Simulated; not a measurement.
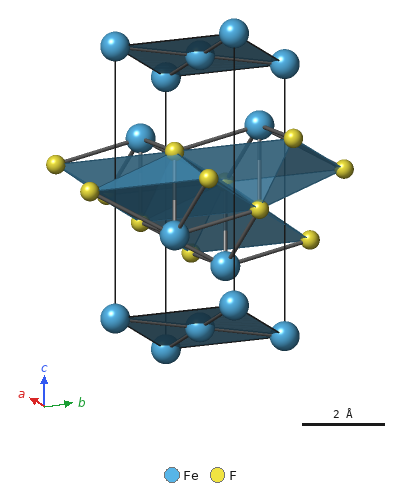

**Figure 1.** The starting structure (polyhedral view of the cell of the calculation, seen at an oblique angle; polyhedra are completed across the faces of the cell).

**Run report: Fe2F, geometry relaxation (part 1 of 3)**

- system: Fe2F (P4/nmm, 6 atoms in the cell)
- method: DFT PBE, scalar-relativistic, plane waves, PAW, spin-polarised

The structure was made by swapping elements on the sites of another compound; it need not be a known phase. It belongs to a series of runs on one base structure; here: Cu2Sb type (P4/nmm, No. 129). Figures and captions count atoms from 1; the log counts them from 0 in places.

### Input
```yaml
crystal:
  lattice:
    - [3.150511226, 0.0, 0.0]
    - [0.0, 3.150511226, 0.0]
    - [0.0, 0.0, 6.8688083908]
  atoms:
    - { symbol: Fe, position: [0.0, 0.0, 0.0], spin: 1.15 }
    - { symbol: Fe, position: [0.5, 0.5, 0.0], spin: 1.15 }
    - { symbol: Fe, position: [0.0, 0.5, 0.2814041443], spin: 2.25 }
    - { symbol: Fe, position: [0.5, 0.0, 0.7185958557], spin: 2.25 }
    - { symbol: F, position: [0.0, 0.5, 0.5899336571] }
    - { symbol: F, position: [0.5, 0.0, 0.4100663429] }
basis:
  ecutwfc: 420
kpoints:
  mp_grid: { grid: [6, 6, 4] }
hamiltonian:
  xc: pbe
scf:
  occupations: { method: gaussian, width: 0.1 }
  lower_state_search: "off"
output:
  forces: true
  stress: true
  eigenvalues: true
  populations: true
magnetization:
  spin_polarized: true
relax:
  adjacent_minimum: "off"
  f_tol: 0.04
  max_steps: 70
  cell: { stress_tol: 0.4 }
```

Hardware: 1 thread of Intel Xeon @ 2.50GHz (Skylake/Cascade Lake), 192 GiB of memory available, shared host.

Launch command:
```bash
dft run input.yaml --threads 1 --pin off --max-ram 2560MiB --backend cpu --events-out ev --progress --plain --runs-dir out
```

### The program's output
```
Engine: dft, x86_64-unknown-linux-gnu
Pseudopotentials: kind: paw
Pseudopotential: Fe, paw, valence charge 16, recommended cutoff 420 eV (normal), Fe.paw
Pseudopotential: F, paw, valence charge 7, recommended cutoff 420 eV (normal), F.paw
Functional definition: PBE
  parameter kappa = 0.804
  parameter beta = 0.06672455060314922
  exchange = pbe_x(kappa = kappa, mu = beta*pi^2/3)
  correlation = pbe_c(beta = beta)
Crystal: 6 atoms, lattice volume = 68.178 Å³
Basis set: ecut = 420 eV, 1359 PW (Γ), exchange–correlation on 48×48×96 points (8 copies of the dense FFT grid, shifted against one another)
Bands: 51, of which v1, the nominal top of the filled ones, is band 39 counted from 1 (38 counted from 0)
Symmetry: 16 space group operations
Space group: P4/nmm (ITA 129), of the structure as read, at distance tolerance 4.1e-5 Å
Magnetic group: BNS 129.411 (UNI 1071), of the structure as read, at distance tolerance 4.1e-5 Å
k-points: 30 of 144
Non-local potential: Fe, projectors of the file, l = 0: 3, l = 1: 2, l = 2: 3, l = 3: 1
Non-local potential: F, projectors of the file, l = 0: 2, l = 1: 2, l = 2: 1
PAW form: soft (Blöchl's): semilocal exchange-correlation on the pseudo side does not see the compensation charge
PAW one-centre angular grid: Fe, 590 points (default); XC on 64 Gauss nodes
PAW one-centre angular grid: F, 110 points (default); XC on 64 Gauss nodes
Initial density: superposition of atomic densities (chi_scale 0.1, normalization cell, long waves of neutral atoms (reshape's long-wave potential 4.18 eV rms, cloud 1.89 Å wide))
Starting moments: Σ|m| = 6.8 μB on 4 of 6 sites
Initial wavefunctions: pseudopotential atomic-orbital guess
Functional: x = pbe(κ = 0.804, μ = 0.2195149727645171), c = pbe(β = 0.06672455060314922)
SCF iter   1: F=—  HF=-19627.311955 eV  |F-HF|=—  |Δ(HF+E_count)|=         —  Δρ=5.58e-1 (↑4.36e-1 ↓5.58e-1)  dr2=1.30e3  dr2_m=6.49e0  M=1.993 μB ∫|m|=2.324 μB  β_m=0.30  ethr=3.10e-3  ⟨swp⟩=7.1  Hψ=11690  notcnv=0  defer=7
preconditioner: auto → Kerker (q_TF=auto, 2.790 Å⁻¹)  [metal: Δε(μ)=0.020 eV  Ē_g=10.313 eV  σ=0.100 eV  W_gap=0.11  n_scr=26 (ndim 8)  ℏωp=30.5 eV  f_vac=0.007  D(μ)=7.33/eV (n_scr^D=92)]
spin=Collinear: Kerker preconditioning applied to the charge; magnetization (m = ρ↑ − ρ↓) channel mixes plain (no charge-response kernel on spin).
SCF iter   2: F=—  HF=-19551.615196 eV  |F-HF|=—  |Δ(HF+E_count)|=    7.57e1  Δρ=2.37e-1 (↑1.90e-1 ↓2.37e-1)  dr2=1.26e2  dr2_m=1.65e0  M=6.058 μB ∫|m|=6.092 μB  β_m=0.30  ethr=3.10e-3  ⟨swp⟩=4.5  Hψ=9955  notcnv=0  defer=247
SCF iter   3: F=—  HF=-19541.885631 eV  |F-HF|=—  |Δ(HF+E_count)|=    9.73e0  Δρ=2.18e-1 (↑2.18e-1 ↓1.98e-1)  dr2=1.05e2  dr2_m=4.55e-1  M=4.303 μB ∫|m|=4.491 μB  β_m=0.30  ethr=3.10e-3  ⟨swp⟩=4.1  Hψ=7765  notcnv=0  defer=170
SCF iter   4: F=—  HF=-19542.456169 eV  |F-HF|=—  |Δ(HF+E_count)|=   5.71e-1  Δρ=2.55e-1 (↑1.45e-1 ↓2.55e-1)  dr2=2.11e2  dr2_m=2.33e0  M=6.177 μB ∫|m|=6.291 μB  β_m=0.30  ethr=3.10e-3  ⟨swp⟩=3.1  Hψ=6753  notcnv=0  defer=239
SCF iter   5: F=—  HF=-19536.806320 eV  |F-HF|=—  |Δ(HF+E_count)|=    5.65e0  Δρ=8.31e-2 (↑8.31e-2 ↓5.99e-2)  dr2=1.37e1  dr2_m=2.43e0  M=7.243 μB ∫|m|=7.405 μB  β_m=1.00  ethr=3.10e-3  ⟨swp⟩=3.0  Hψ=6450  notcnv=0  defer=177
SCF iter   6: F=—  HF=-19535.774164 eV  |F-HF|=—  |Δ(HF+E_count)|=    1.03e0  Δρ=8.27e-2 (↑5.52e-2 ↓8.27e-2)  dr2=1.29e1  dr2_m=1.86e-1  M=6.749 μB ∫|m|=6.997 μB  β_m=0.30  ethr=3.10e-3  ⟨swp⟩=2.9  Hψ=4989  notcnv=0  defer=180
SCF iter   7: F=—  HF=-19535.096372 eV  |F-HF|=—  |Δ(HF+E_count)|=   6.78e-1  Δρ=2.79e-2 (↑2.79e-2 ↓2.32e-2)  dr2=1.36e0  dr2_m=2.01e-1  M=7.436 μB ∫|m|=7.693 μB  β_m=1.00  ethr=3.10e-3  ⟨swp⟩=3.2  Hψ=5318  notcnv=0  defer=179
SCF iter   8: F=—  HF=-19535.316489 eV  |F-HF|=—  |Δ(HF+E_count)|=   2.20e-1  Δρ=2.47e-2 (↑2.47e-2 ↓2.08e-2)  dr2=1.13e0  dr2_m=7.01e-2  M=7.727 μB ∫|m|=8.014 μB  β_m=1.00  ethr=1.74e-3  ⟨swp⟩=2.7  Hψ=4960  notcnv=0  defer=175
SCF iter   9: F=—  HF=-19535.301968 eV  |F-HF|=—  |Δ(HF+E_count)|=   1.45e-2  Δρ=2.44e-2 (↑1.99e-2 ↓2.44e-2)  dr2=6.96e-1  dr2_m=1.80e-1  M=8.300 μB ∫|m|=8.592 μB  β_m=1.00  ethr=1.45e-3  ⟨swp⟩=3.0  Hψ=4566  notcnv=0  defer=175
SCF iter  10: F=—  HF=-19535.351902 eV  |F-HF|=—  |Δ(HF+E_count)|=   4.99e-2  Δρ=2.19e-2 (↑2.19e-2 ↓2.11e-2)  dr2=1.41e0  dr2_m=6.62e-2  M=8.664 μB ∫|m|=8.968 μB  β_m=1.00  ethr=8.93e-4  ⟨swp⟩=1.2  Hψ=3565  notcnv=0  defer=175
SCF iter  11: F=—  HF=-19535.386833 eV  |F-HF|=—  |Δ(HF+E_count)|=   3.49e-2  Δρ=1.80e-2 (↑8.25e-3 ↓1.80e-2)  dr2=3.20e-1  dr2_m=6.11e-2  M=8.387 μB ∫|m|=8.731 μB  β_m=0.30  ethr=8.93e-4  ⟨swp⟩=2.4  Hψ=3500  notcnv=0  defer=175
SCF iter  12: F=—  HF=-19535.459513 eV  |F-HF|=—  |Δ(HF+E_count)|=   7.27e-2  Δρ=7.60e-3 (↑7.60e-3 ↓5.45e-3)  dr2=1.53e-2  dr2_m=2.48e-2  M=8.638 μB ∫|m|=8.988 μB  β_m=0.30  ethr=4.11e-4  ⟨swp⟩=2.1  Hψ=3964  notcnv=0  defer=171
SCF iter  13: F=—  HF=-19535.507343 eV  |F-HF|=—  |Δ(HF+E_count)|=   4.78e-2  Δρ=7.41e-3 (↑7.41e-3 ↓7.15e-3)  dr2=2.11e-3  dr2_m=3.28e-2  M=8.703 μB ∫|m|=9.066 μB  β_m=0.30  ethr=1.96e-5  ⟨swp⟩=2.2  Hψ=4528  notcnv=0  defer=171
SCF iter  14: F=—  HF=-19535.536084 eV  |F-HF|=—  |Δ(HF+E_count)|=   2.87e-2  Δρ=8.73e-3 (↑6.22e-3 ↓8.73e-3)  dr2=9.22e-3  dr2_m=3.42e-2  M=8.738 μB ∫|m|=9.113 μB  β_m=0.30  ethr=2.71e-6  ⟨swp⟩=2.0  Hψ=5228  notcnv=0  defer=171
SCF iter  15: F=—  HF=-19535.552770 eV  |F-HF|=—  |Δ(HF+E_count)|=   1.67e-2  Δρ=8.46e-3 (↑6.82e-3 ↓8.46e-3)  dr2=5.26e-3  dr2_m=3.60e-2  M=8.807 μB ∫|m|=9.190 μB  β_m=1.00  ethr=2.71e-6  ⟨swp⟩=2.0  Hψ=5046  notcnv=0  defer=171
SCF iter  16: F=—  HF=-19535.556275 eV  |F-HF|=—  |Δ(HF+E_count)|=   3.50e-3  Δρ=4.42e-3 (↑4.42e-3 ↓3.87e-3)  dr2=1.03e-3  dr2_m=1.05e-2  M=8.929 μB ∫|m|=9.323 μB  β_m=0.30  ethr=2.71e-6  ⟨swp⟩=2.0  Hψ=5153  notcnv=0  defer=171
Mixer restart at iter 16: flushing history
spin-set hold released at iteration 16 (site moments' squared step at or under half its running peak, from the soft ceiling on): the magnetisation degrees of freedom join the quasi-Newton model from the next iteration; the mixer history was flushed
SCF iter  17: F=—  HF=-19535.569584 eV  |F-HF|=—  |Δ(HF+E_count)|=   1.33e-2  Δρ=5.17e-3 (↑5.17e-3 ↓4.98e-3)  dr2=3.72e-4  dr2_m=1.59e-2  M=8.987 μB ∫|m|=9.387 μB  β_m=0.48  ethr=1.32e-6  ⟨swp⟩=2.0  Hψ=4959  notcnv=0  defer=171
SCF iter  18: F=—  HF=-19535.597742 eV  |F-HF|=—  |Δ(HF+E_count)|=   2.82e-2  Δρ=1.39e-2 (↑1.39e-2 ↓9.39e-3)  dr2=1.71e-1  dr2_m=6.03e-2  M=9.374 μB ∫|m|=9.776 μB  β_m=0.48  ethr=4.77e-7  ⟨swp⟩=3.0  Hψ=6011  notcnv=0  defer=171  recentre
SCF iter  19: F=—  HF=-19535.593355 eV  |F-HF|=—  |Δ(HF+E_count)|=   4.39e-3  Δρ=1.17e-2 (↑1.17e-2 ↓7.83e-3)  dr2=1.01e-1  dr2_m=4.55e-2  M=9.304 μB ∫|m|=9.708 μB  β_m=0.10  ethr=4.77e-7  ⟨swp⟩=2.0  Hψ=4528  notcnv=0  defer=171
SCF iter  20: F=—  HF=-19535.590544 eV  |F-HF|=—  |Δ(HF+E_count)|=   2.81e-3  Δρ=4.17e-3 (↑3.15e-3 ↓4.17e-3)  dr2=2.21e-3  dr2_m=8.05e-3  M=9.205 μB ∫|m|=9.621 μB  β_m=0.25  ethr=4.77e-7  ⟨swp⟩=2.5  Hψ=5556  notcnv=0  defer=171
SCF iter  21: F=—  HF=-19535.614251 eV  |F-HF|=—  |Δ(HF+E_count)|=   2.37e-2  Δρ=2.63e-3 (↑2.57e-3 ↓2.63e-3)  dr2=1.84e-4  dr2_m=4.10e-3  M=9.606 μB ∫|m|=10.039 μB  β_m=0.80  ethr=4.77e-7  ⟨swp⟩=2.8  Hψ=6368  notcnv=0  defer=169
SCF iter  22: F=—  HF=-19535.628412 eV  |F-HF|=—  |Δ(HF+E_count)|=   1.42e-2  Δρ=7.01e-3 (↑5.52e-3 ↓7.01e-3)  dr2=8.44e-2  dr2_m=1.14e-2  M=9.975 μB ∫|m|=10.441 μB  β_m=0.90  ethr=2.36e-7  ⟨swp⟩=3.4  Hψ=7365  notcnv=0  defer=169  recentre
SCF iter  23: F=—  HF=-19535.625462 eV  |F-HF|=—  |Δ(HF+E_count)|=   2.95e-3  Δρ=2.82e-3 (↑1.67e-3 ↓2.82e-3)  dr2=1.25e-2  dr2_m=6.43e-4  M=9.834 μB ∫|m|=10.281 μB  β_m=0.65  ethr=2.36e-7  ⟨swp⟩=3.0  Hψ=6746  notcnv=0  defer=169
SCF iter  24: F=—  HF=-19535.626214 eV  |F-HF|=—  |Δ(HF+E_count)|=   7.52e-4  Δρ=1.08e-3 (↑3.19e-4 ↓1.08e-3)  dr2=1.42e-3  dr2_m=1.26e-4  M=9.963 μB ∫|m|=10.413 μB  β_m=0.79  ethr=2.36e-7  ⟨swp⟩=2.7  Hψ=5739  notcnv=0  defer=169
SCF iter  25: F=—  HF=-19535.626306 eV  |F-HF|=—  |Δ(HF+E_count)|=   9.19e-5  Δρ=6.83e-4 (↑6.83e-4 ↓4.57e-4)  dr2=1.98e-4  dr2_m=1.76e-4  M=10.046 μB ∫|m|=10.501 μB  β_m=0.81  ethr=2.36e-7  ⟨swp⟩=2.5  Hψ=5102  notcnv=0  defer=168
SCF iter  26: F=—  HF=-19535.626356 eV  |F-HF|=—  |Δ(HF+E_count)|=   5.01e-5  Δρ=1.93e-4 (↑1.93e-4 ↓1.23e-4)  dr2=2.27e-5  dr2_m=1.27e-5  M=10.017 μB ∫|m|=10.470 μB  β_m=0.83  ethr=2.36e-7  ⟨swp⟩=1.9  Hψ=4086  notcnv=0  defer=168
SCF iter  27: F=—  HF=-19535.626859 eV  |F-HF|=—  |Δ(HF+E_count)|=   5.03e-4  Δρ=1.77e-4 (↑1.77e-4 ↓1.27e-4)  dr2=4.61e-5  dr2_m=8.14e-6  M=10.021 μB ∫|m|=10.474 μB  β_m=0.83  ethr=2.91e-8  ⟨swp⟩=2.0  Hψ=4569  notcnv=0  defer=168
SCF iter  28: F=—  HF=-19535.626860 eV  |F-HF|=—  |Δ(HF+E_count)|=   9.25e-7  Δρ=1.03e-4 (↑1.03e-4 ↓8.46e-5)  dr2=2.21e-5  dr2_m=2.37e-6  M=10.022 μB ∫|m|=10.476 μB  β_m=0.54  ethr=2.91e-8  ⟨swp⟩=1.4  Hψ=2941  notcnv=0  defer=168
SCF iter  29: F=—  HF=-19535.626860 eV  |F-HF|=—  |Δ(HF+E_count)|=   4.15e-7  Δρ=9.54e-6 (↑7.78e-6 ↓9.54e-6)  dr2=6.83e-8  dr2_m=2.12e-8  M=10.022 μB ∫|m|=10.476 μB  β_m=0.77  ethr=2.84e-8  ⟨swp⟩=1.1  Hψ=2903  notcnv=0  defer=168
SCF iter  30: F=-19535.626860 eV  HF=-19535.626860 eV  |F-HF|=8.74e-9  |Δ(HF+E_count)|=   6.53e-8  Δρ=3.61e-6 (↑3.61e-6 ↓3.43e-6)  dr2=2.57e-8  dr2_m=2.28e-9  M=10.022 μB ∫|m|=10.476 μB  ethr=8.76e-11  ⟨swp⟩=9.5  Hψ=12984  notcnv=0
SCF 1 converged in 30 iterations: F = -19535.626860 eV  dr2 = 2.57e-8
  greatest PAW one-centre occupation: 1.004 electrons in one spin orbital (limit 2), on the Fe atom at site 3 (counted from 0), in its partial waves of l = 1
relax step   1: F+E_penalty+E_count = -19535.62685998 eV  Δ(F+E_penalty+E_count) = +0.000e0 eV  max|allowed force component| = 6.263e-1 eV/Å  Δτ_max = 0.0000 Å  P = +5.840 GPa  Ω = 68.178 Å³  (30 SCF iters, dr2 threshold 1.00e-7 eV, accepted)
Crystal: 6 atoms, lattice volume = 69.623 Å³
Basis set: ecut = 420 eV, 1375 PW (Γ), exchange–correlation on 48×48×96 points (8 copies of the dense FFT grid, shifted against one another)
Initial density: handed on by an earlier stage of this run
Starting moments: Σ|m| = 6.8 μB on 4 of 6 sites; this step starts from the density that it was given
Initial wavefunctions: those handed on with the density
SCF iter   1: F=—  HF=-19535.815538 eV  |F-HF|=—  |Δ(HF+E_count)|=         —  Δρ=4.14e-2 (↑3.26e-2 ↓4.14e-2)  dr2=5.13e0  dr2_m=2.59e-1  M=9.294 μB ∫|m|=9.804 μB  β_m=0.30  ethr=3.10e-3  ⟨swp⟩=5.9  Hψ=10211  notcnv=0  defer=14
preconditioner: auto → Kerker (q_TF=auto, 2.780 Å⁻¹)  [metal: Δε(μ)=0.005 eV  Ē_g=8.765 eV  σ=0.100 eV  W_gap=0.03  n_scr=26 (ndim 8)  ℏωp=30.2 eV  f_vac=0.009  D(μ)=8.94/eV (n_scr^D=150)]
spin=Collinear: Kerker preconditioning applied to the charge; magnetization (m = ρ↑ − ρ↓) channel mixes plain (no charge-response kernel on spin).
SCF iter   2: F=—  HF=-19536.222812 eV  |F-HF|=—  |Δ(HF+E_count)|=   4.07e-1  Δρ=7.30e-2 (↑5.64e-2 ↓7.30e-2)  dr2=1.10e1  dr2_m=5.60e-1  M=11.021 μB ∫|m|=11.422 μB  β_m=0.21  ethr=3.10e-3  ⟨swp⟩=2.2  Hψ=4307  notcnv=0  defer=173  recentre
SCF iter   3: F=—  HF=-19535.708194 eV  |F-HF|=—  |Δ(HF+E_count)|=   5.15e-1  Δρ=1.05e-2 (↑1.05e-2 ↓9.36e-3)  dr2=1.25e-1  dr2_m=3.23e-2  M=10.250 μB ∫|m|=10.699 μB  β_m=0.30  ethr=3.10e-3  ⟨swp⟩=2.0  Hψ=3681  notcnv=0  defer=164
SCF iter   4: F=—  HF=-19535.702274 eV  |F-HF|=—  |Δ(HF+E_count)|=   5.92e-3  Δρ=5.22e-3 (↑5.22e-3 ↓4.39e-3)  dr2=8.54e-2  dr2_m=1.01e-2  M=10.207 μB ∫|m|=10.664 μB  β_m=0.31  ethr=1.60e-4  ⟨swp⟩=1.6  Hψ=3660  notcnv=0  defer=171
SCF iter   5: F=—  HF=-19535.695214 eV  |F-HF|=—  |Δ(HF+E_count)|=   7.06e-3  Δρ=2.74e-3 (↑2.32e-3 ↓2.74e-3)  dr2=5.37e-2  dr2_m=2.29e-3  M=10.290 μB ∫|m|=10.749 μB  β_m=0.46  ethr=1.10e-4  ⟨swp⟩=1.6  Hψ=3418  notcnv=0  defer=171
SCF iter   6: F=—  HF=-19535.686460 eV  |F-HF|=—  |Δ(HF+E_count)|=   8.75e-3  Δρ=1.57e-3 (↑1.57e-3 ↓1.41e-3)  dr2=8.49e-3  dr2_m=7.19e-4  M=10.435 μB ∫|m|=10.900 μB  β_m=0.53  ethr=6.88e-5  ⟨swp⟩=2.0  Hψ=4241  notcnv=0  defer=171
SCF iter   7: F=—  HF=-19535.685514 eV  |F-HF|=—  |Δ(HF+E_count)|=   9.46e-4  Δρ=1.52e-3 (↑1.52e-3 ↓9.67e-4)  dr2=1.99e-3  dr2_m=8.17e-4  M=10.463 μB ∫|m|=10.930 μB  β_m=0.55  ethr=1.09e-5  ⟨swp⟩=1.4  Hψ=3474  notcnv=0  defer=167
SCF iter   8: F=—  HF=-19535.685902 eV  |F-HF|=—  |Δ(HF+E_count)|=   3.88e-4  Δρ=2.17e-3 (↑2.14e-3 ↓2.17e-3)  dr2=1.19e-2  dr2_m=1.33e-3  M=10.429 μB ∫|m|=10.898 μB  β_m=0.59  ethr=2.55e-6  ⟨swp⟩=1.5  Hψ=2967  notcnv=0  defer=167  recentre
SCF iter   9: F=—  HF=-19535.685697 eV  |F-HF|=—  |Δ(HF+E_count)|=   2.05e-4  Δρ=1.30e-3 (↑1.30e-3 ↓9.36e-4)  dr2=2.45e-3  dr2_m=4.51e-4  M=10.440 μB ∫|m|=10.909 μB  β_m=0.57  ethr=2.55e-6  ⟨swp⟩=1.0  Hψ=2977  notcnv=0  defer=167
SCF iter  10: F=—  HF=-19535.685700 eV  |F-HF|=—  |Δ(HF+E_count)|=   3.01e-6  Δρ=4.56e-4 (↑4.56e-4 ↓1.84e-4)  dr2=2.01e-4  dr2_m=5.13e-5  M=10.434 μB ∫|m|=10.901 μB  β_m=0.79  ethr=2.55e-6  ⟨swp⟩=1.2  Hψ=3044  notcnv=0  defer=162
SCF iter  11: F=—  HF=-19535.685729 eV  |F-HF|=—  |Δ(HF+E_count)|=   2.90e-5  Δρ=4.72e-4 (↑2.58e-4 ↓4.72e-4)  dr2=3.58e-4  dr2_m=2.69e-5  M=10.435 μB ∫|m|=10.902 μB  β_m=0.79  ethr=2.58e-7  ⟨swp⟩=1.5  Hψ=3141  notcnv=0  defer=162
SCF iter  12: F=—  HF=-19535.685722 eV  |F-HF|=—  |Δ(HF+E_count)|=   7.20e-6  Δρ=2.61e-4 (↑2.61e-4 ↓2.31e-4)  dr2=1.48e-4  dr2_m=1.32e-5  M=10.425 μB ∫|m|=10.891 μB  β_m=0.64  ethr=2.58e-7  ⟨swp⟩=1.2  Hψ=3049  notcnv=0  defer=162
SCF iter  13: F=—  HF=-19535.685718 eV  |F-HF|=—  |Δ(HF+E_count)|=   3.84e-6  Δρ=1.20e-4 (↑1.12e-4 ↓1.20e-4)  dr2=3.65e-5  dr2_m=2.57e-6  M=10.425 μB ∫|m|=10.892 μB  β_m=0.82  ethr=1.89e-7  ⟨swp⟩=1.0  Hψ=2887  notcnv=0  defer=162
SCF iter  14: F=—  HF=-19535.685717 eV  |F-HF|=—  |Δ(HF+E_count)|=   8.85e-7  Δρ=3.19e-5 (↑2.87e-5 ↓3.19e-5)  dr2=2.49e-6  dr2_m=1.69e-7  M=10.427 μB ∫|m|=10.893 μB  β_m=0.72  ethr=4.69e-8  ⟨swp⟩=1.0  Hψ=2887  notcnv=0  defer=162
SCF iter  15: F=-19535.685717 eV  HF=-19535.685717 eV  |F-HF|=3.90e-7  |Δ(HF+E_count)|=   4.62e-8  Δρ=1.45e-5 (↑9.26e-6 ↓1.45e-5)  dr2=4.27e-7  dr2_m=2.01e-8  M=10.427 μB ∫|m|=10.893 μB  ethr=7.69e-10  ⟨swp⟩=7.6  Hψ=10444  notcnv=0
SCF 2 converged in 15 iterations: F = -19535.685717 eV  dr2 = 4.27e-7
[... from here on the iterations of each SCF are left out, up to the last one ...]
relax step   2: F+E_penalty+E_count = -19535.68571703 eV  Δ(F+E_penalty+E_count) = -5.886e-2 eV  max|allowed force component| = 3.578e-1 eV/Å  Δτ_max = 0.0201 Å  P = +3.291 GPa  Ω = 69.623 Å³  energy of the carried Pulay correction = -4.015e-3 eV  (15 SCF iters, dr2 threshold 6.00e-7 eV, accepted)
Crystal: 6 atoms, lattice volume = 71.745 Å³
Basis set: ecut = 420 eV, 1407 PW (Γ), exchange–correlation on 48×48×96 points (8 copies of the dense FFT grid, shifted against one another)
preconditioner: auto → Kerker (q_TF=auto, 2.767 Å⁻¹)  [metal: Δε(μ)=0.001 eV  Ē_g=8.686 eV  σ=0.100 eV  W_gap=0.01  n_scr=26 (ndim 8)  ℏωp=29.7 eV  f_vac=0.009  D(μ)=9.55/eV (n_scr^D=158)]
spin=Collinear: Kerker preconditioning applied to the charge; magnetization (m = ρ↑ − ρ↓) channel mixes plain (no charge-response kernel on spin).
SCF 3 converged in 16 iterations: F = -19535.708841 eV  dr2 = 6.72e-8
relax step   3: F+E_penalty+E_count = -19535.70884105 eV  Δ(F+E_penalty+E_count) = -2.312e-2 eV  max|allowed force component| = 4.083e-2 eV/Å  Δτ_max = 0.0239 Å  P = -0.264 GPa  Ω = 71.745 Å³  energy of the carried Pulay correction = -9.762e-3 eV  (16 SCF iters, dr2 threshold 6.00e-7 eV, accepted)
Crystal: 6 atoms, lattice volume = 71.628 Å³
preconditioner: auto → Kerker (q_TF=auto, 2.767 Å⁻¹)  [metal: Δε(μ)=0.045 eV  Ē_g=8.600 eV  σ=0.100 eV  W_gap=0.25  n_scr=26 (ndim 8)  ℏωp=29.8 eV  f_vac=0.008  D(μ)=4.75/eV (n_scr^D=54)]
spin=Collinear: Kerker preconditioning applied to the charge; magnetization (m = ρ↑ − ρ↓) channel mixes plain (no charge-response kernel on spin).
SCF 4 converged in 12 iterations: F = -19535.710472 eV  dr2 = 3.26e-8
relax step   4: F+E_penalty+E_count = -19535.71047216 eV  Δ(F+E_penalty+E_count) = -1.631e-3 eV  max|allowed force component| = 6.189e-2 eV/Å  Δτ_max = 0.0111 Å  P = +0.003 GPa  Ω = 71.628 Å³  energy of the carried Pulay correction = -9.449e-3 eV  (12 SCF iters, dr2 threshold 6.00e-7 eV, accepted)
```

Time and hardware: the PBE cell relaxation behind this (6 atoms in its input) took 2.8 min (wall time) on one thread of Intel Xeon Platinum 8259CL (Skylake/Cascade Lake). The machine was shared, and the program was a development build.
